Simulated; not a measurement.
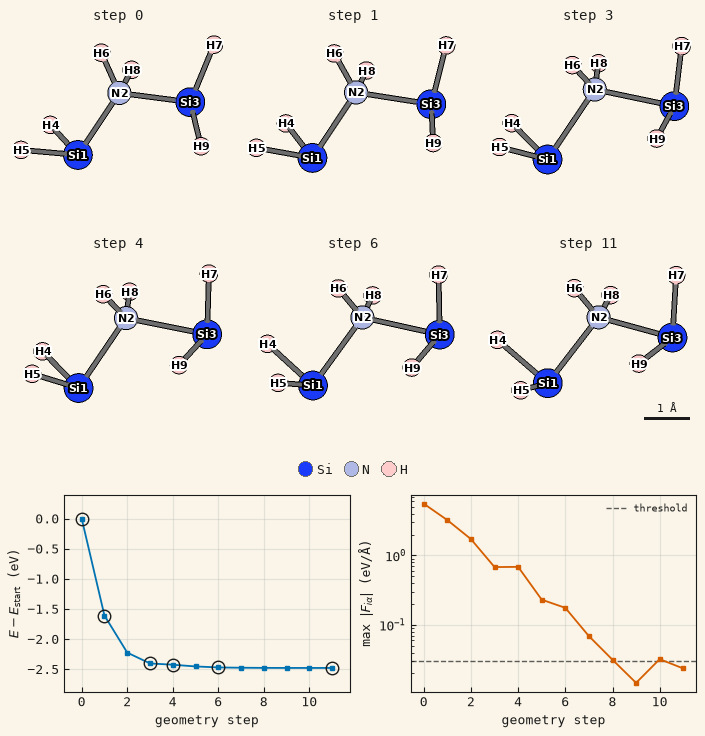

Frames of a relaxation of Si₂NH₆ (charge −1), marked on the history of the run. Style: ball-and-stick. Shown at a tilt.

Computed with an electronic-structure code, RKS PBE-D4/def2-SVPD. Set-up: force threshold 0.03 eV/Å; at most 250 steps.

Q: What happens along the run?

A: The atom that moves furthest after the best rigid fit is H9 (0.79 Å). Largest moves by element: H 0.79 Å, N 0.48 Å, Si 0.33 Å. Near-neighbour distances that change, for instance: Si1–Si3 3.043 → 3.382 Å, N2–Si3 1.688 → 1.976 Å, Si1–N2 1.827 → 1.979 Å, Si3–H7 1.509 → 1.569 Å. Among the angles between lasting bonds that change: H6–N2–H8 74.9° → 106.0°, N2–Si3–H9 115.7° → 92.4°, N2–Si3–H7 109.2° → 92.2°. After 11 geometry steps the energy has fallen by 2.478 eV. The largest force component goes from 5.6 to 0.024 eV/Å. From step 0 to 1: Si3 moves most (0.19 Å), energy −1.609 eV. From step 1 to 3: H atoms move most (0.30 Å), energy −0.795 eV. From step 3 to 4: H9 moves most (0.19 Å), energy −0.022 eV. From step 4 to 6: H atoms move most (0.36 Å), energy −0.045 eV. From step 6 to 11: H5 moves most (0.25 Å), energy −0.009 eV.

```
step  E − E(0), eV  largest force component, eV/Å
   0        0.0000                         5.5620
   1       -1.6086                         3.2289
   2       -2.2233                         1.7192
   3       -2.4032                         0.6802
   4       -2.4247                         0.6852
   5       -2.4532                         0.2309
   6       -2.4696                         0.1761
   7       -2.4747                         0.0689
   8       -2.4771                         0.0315
   9       -2.4779                         0.0146
  10       -2.4780                         0.0321
  11       -2.4781                         0.0236
```

Run time: the run behind this (9 atoms in its input) needed 25 s (wall time) on 2 threads of Arm Neoverse V1. The command was `dft run in.yaml --threads 2 --pin off --events-out ev --progress --plain --max-ram 4352MiB`. The host was shared with other jobs. The program was a development build.
